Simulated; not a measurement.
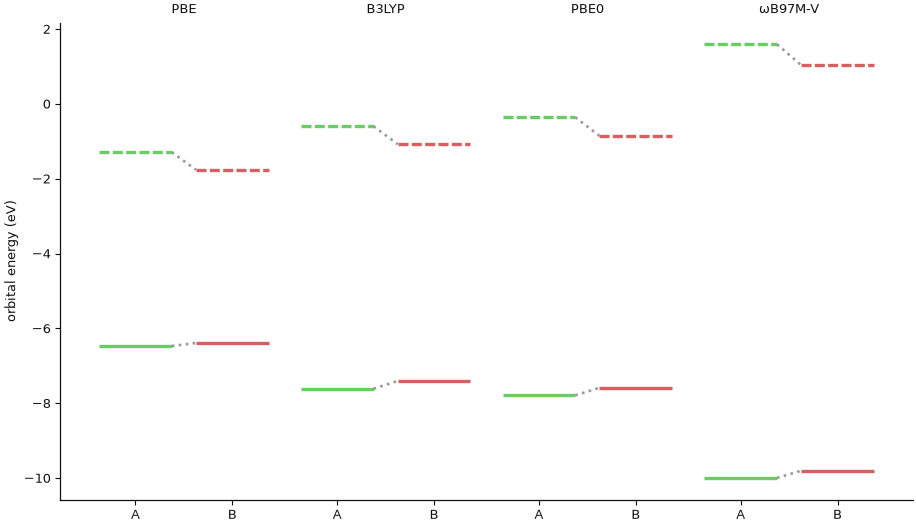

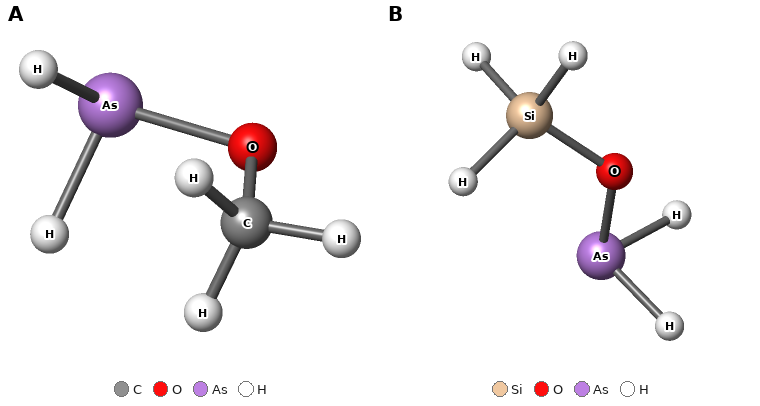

One change: A, CH₅AsO (SMILES CO[AsH2]), becomes B, SiAsH₅O (SMILES [SiH3]O[AsH2]). CH₃ on O is replaced by SiH₃. HOMO (solid) and LUMO (dashed) computed in def2-TZVPP at PBE0-D4/def2-TZVP geometries, both minima by their frequencies, gas phase. Empty levels above zero depend strongly on the basis.

**What does the change do to HOMO and LUMO?**

PBE: the HOMO rises by 0.08 eV, the LUMO falls by 0.47 eV, and the separation goes from 5.18 to 4.63 eV. B3LYP: the HOMO rises by 0.21 eV, the LUMO falls by 0.48 eV, and the separation goes from 7.01 to 6.33 eV. PBE0: the HOMO rises by 0.20 eV, the LUMO falls by 0.50 eV, and the separation goes from 7.43 to 6.73 eV. ωB97M-V: the HOMO rises by 0.19 eV, the LUMO falls by 0.56 eV, and the separation goes from 11.59 to 10.84 eV.

**Do the functionals agree on the effect?**

They agree on the direction for both levels; the HOMO shift lies between 0.08 and 0.21 eV and the LUMO shift between −0.56 and −0.47 eV, while the separations themselves differ by up to 6.4 eV between functionals.
